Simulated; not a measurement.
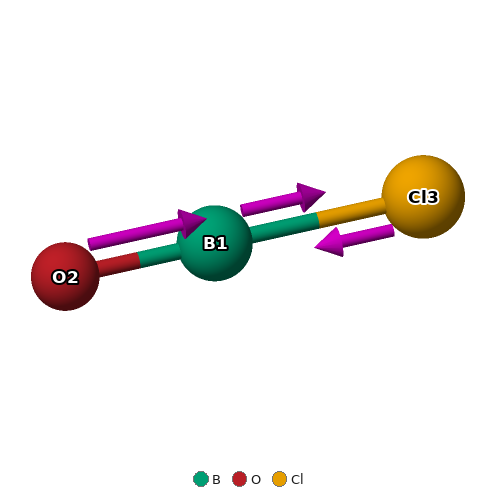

The arrows show one normal mode. Harmonic vibrations computed with RKS PBE0-D4/def2-TZVP at a stationary point of the same level.

**Describe the motion.**

Mostly B–Cl stretching.

**At what wavenumber does it lie?**

699 cm⁻¹; it is mode 3 of 4 counted from the lowest.

Timing: the PBE0-D4/def2-TZVP vibrational analysis behind this (3 atoms in its input) took 6.5 s (wall time) on 2 threads of Intel Xeon 6975P-C. The host was shared, and the program was a development build.
